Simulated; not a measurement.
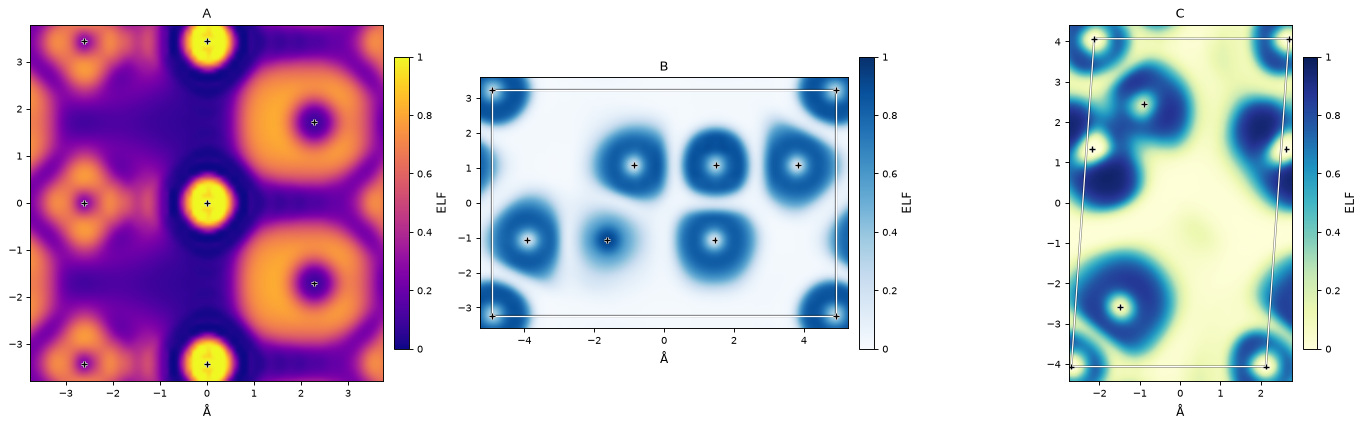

The electron localisation function of 3 systems, each on a plane through atoms (crosses mark nuclei in the plane).

Computed with DFT PBE, scalar-relativistic, plane waves, PAW.

System 1: Y$_{2}$CdO$_{4}$, the (110) plane of the conventional cell. Space group P3m1; a cell that goes back to a database of computed crystals (as listed there, or changed since), not necessarily the ambient phase; a generated structure, not necessarily the stable one; changed on purpose from its base cell (volume × 1.06, shape and atoms relaxed); computed pressure about −6 GPa in this cell.

```
Y Cd O
1.0
     3.73293    0.00000    0.00000
    -1.86647    3.23282    0.00000
     0.00000    0.00000    9.85438
Y Cd O
2 1 4
Direct
  0.66667 0.33333 0.37600
  0.33333 0.66667 0.02676
  0.00000 0.00000 0.71156
  0.33333 0.66667 0.78846
  0.33333 0.66667 0.26406
  0.00000 0.00000 0.47833
  0.00000 0.00000 0.02282
```

System 2: Ta$_{2}$SN$_{4}$, the (101) plane of the conventional cell. Space group P1; a cell that goes back to a database of computed crystals (as listed there, or changed since), not necessarily the ambient phase; a generated structure, not necessarily the stable one.

System 3: Li$_{3}$IrSe$_{3}$, the (010) plane of the conventional cell. Space group P-62m; a generated structure, not necessarily the stable one; computed without spin polarisation.

**Match each panel to its system.**

Panel A is system 3, Li$_{3}$IrSe$_{3}$: the plane holds Li, Ir and Se. Li–Se (2.85 Å): the ELF is about 0.65 at the midpoint. Panel B is system 1, Y$_{2}$CdO$_{4}$: the plane holds Y, Cd and O. Y–O (2.16 Å): the ELF peaks at about 0.80 in the valence shell of O, 0.6 Å from its nucleus, and drops to about 0.15 between the two atoms: an ionic contact with no shared pair. Panel C is system 2, Ta$_{2}$SN$_{4}$: the plane holds Ta, S and N. S–N (1.72 Å): the ELF peaks at about 0.80 between the atoms: a shared electron pair.

Wall-clock times with 7 atoms in the input: PBE fixed-volume relaxation, 5.4 min; PBE single point (2 runs), 6.1 to 11 min each. They ran on one thread of Intel Xeon at 2.5 GHz (Skylake/Cascade Lake). Launch command: `dft run input.yaml --threads 1 --pin off --max-ram 2560MiB --backend cpu --events-out ev --progress --plain --runs-dir out`. Each time covers all that its run computed. The hosts were shared, so the times are rough. The program was a development build.
